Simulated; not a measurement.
Run report: Si2N3H9, single-point calculation

Si2N3H9, SMILES N[SiH2]N[SiH2]N, set up with RKS M06-2X/6-31++G**.

The geometry comes from this level: PBE0-D4/def2-TZVP.

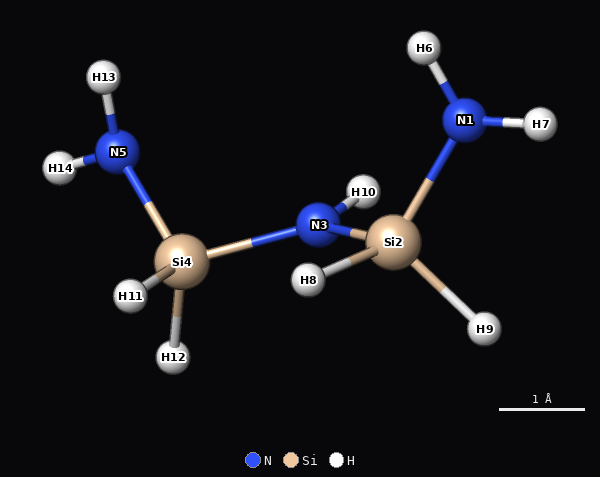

Fig. 1: The structure (ball-and-stick view, seen at a tilt; atoms are numbered from 1 in the order of the input). Bond lengths as drawn: H–N 1.01 Å, H–Si 1.49 Å and N–Si 1.71 to 1.72 Å.

**The input**
```yaml
crystal:
  periodic: [false, false, false]
  atoms:
    - {symbol: N, position_ang: [-1.146043, -0.063892, 2.443040]}
    - {symbol: Si, position_ang: [-0.247810, 0.919951, 1.363276]}
    - {symbol: N, position_ang: [-0.420002, 0.328369, -0.243046]}
    - {symbol: Si, position_ang: [0.751440, 0.079508, -1.478222]}
    - {symbol: N, position_ang: [0.494461, -1.443756, -2.222746]}
    - {symbol: H, position_ang: [-0.917674, -1.033125, 2.591464]}
    - {symbol: H, position_ang: [-1.574097, 0.345788, 3.256530]}
    - {symbol: H, position_ang: [1.222361, 0.970961, 1.591072]}
    - {symbol: H, position_ang: [-0.813195, 2.281607, 1.573882]}
    - {symbol: H, position_ang: [-1.375491, 0.146950, -0.525392]}
    - {symbol: H, position_ang: [2.062372, 0.263810, -0.797505]}
    - {symbol: H, position_ang: [0.658178, 1.044761, -2.608588]}
    - {symbol: H, position_ang: [0.596041, -2.306354, -1.713627]}
    - {symbol: H, position_ang: [0.696361, -1.563874, -3.201338]}
basis:
  gaussian: {orbitals: "6-31++G**"}
hamiltonian: {xc: {name: M06-2X}}
output: {forces: true}
```

Launched with:
```bash
dft run in.yaml --threads 4 --pin off --events-out ev --progress --plain --max-ram 10444MiB
```

**What the program printed**
```
Error: YAML parse error: error: line 20 column 19: hamiltonian.xc: no functional is named "M06-2X"; the names, which are not case-sensitive, are SVWN5, SPW92, PBE, PBE0, PBEsol, revPBE, revPBE0, RPBE, rPW86-PBE, HSE06, wPBEh, LC-wPBE, HISS, HF, BLYP, B3LYP, B3LYP5, BHLYP, CAM-B3LYP, r2SCAN, r2SCANh, r2SCAN0, r2SCAN50, B97, wB97, wB97X, wB97X-V, B97M-V, wB97M-V, B2PLYP, B2GP-PLYP, PBE0-DH, PBE-QIDH
  --> <input>:20:19
   |
18 | basis:
19 |   gaussian: {orbitals: "6-31++G**"}
20 | hamiltonian: {xc: {name: M06-2X}}
   |                   ^ hamiltonian.xc: no functional is named "M06-2X"; the names, which are not case-sensitive, are SVWN5, SPW92, PBE, PBE0, PBEsol, revPBE, revPBE0, RPBE, rPW86-PBE, HSE06, wPBEh, LC-wPBE, HISS, HF, BLYP, B3LYP, B3LYP5, BHLYP, CAM-B3LYP, r2SCAN, r2SCANh, r2SCAN0, r2SCAN50, B97, wB97, wB97X, wB97X-V, B97M-V, wB97M-V, B2PLYP, B2GP-PLYP, PBE0-DH, PBE-QIDH
21 | output: {forces: true}
   |
```

**What the run reported**

```json
{"quantity": "outcome", "value": "refused by the program"}
{"quantity": "hardware", "value": "4 threads of Arm Neoverse V1, 23 GiB of memory available, shared host"}
```

**What went wrong**

The input was spoiled on purpose: method. The program refused the input: “YAML parse error: error: line 20 column 19: hamiltonian.xc: no functional is named "M06-2X" …”

Timing: the run behind this (14 atoms in its input) lasted 0.05 s of wall time on 4 threads of Arm Neoverse V1. The machine was shared with other jobs. The program was a development build.
